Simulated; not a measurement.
# In₅Ga₃As₈ seen along its three axes

In₅Ga₃As₈ (space group I4̄m2, No. 119), with a = 8.396 Å and c = 11.923 Å. This is the relaxed structure, by r²SCAN.

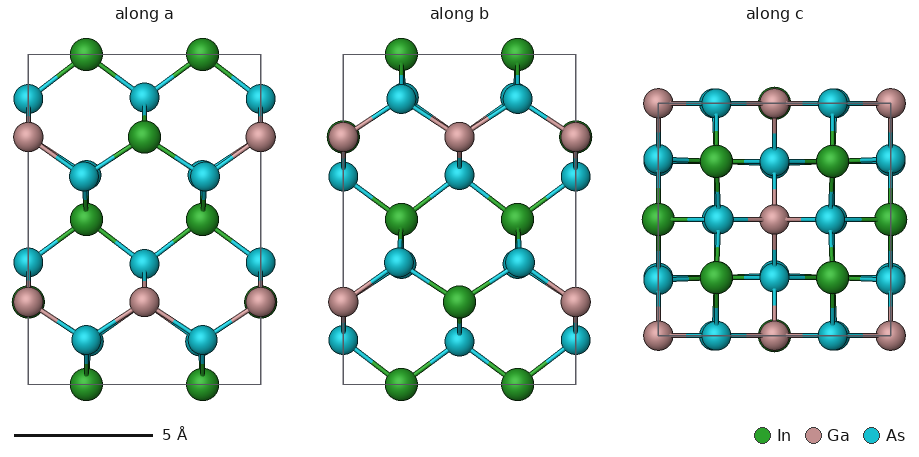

Down c the outline of the cell is a square, 8.40 Å on a side. The other two views show the cell's height c = 11.92 Å.

Atoms that lie behind one another merge in such a view: the 54 balls drawn show at 24 places down a, 25 places down b and 34 places down c.

This arrangement was built for the calculation; it isn't taken from a measured crystal.

The run (cell relaxation, r2SCAN, In5Ga3As8, 16 atoms, k-mesh 6×6×6, cutoff 500 eV) took 13 min on 4 threads of Intel Xeon at 2.50GHz (Skylake/Cascade Lake), shared host.
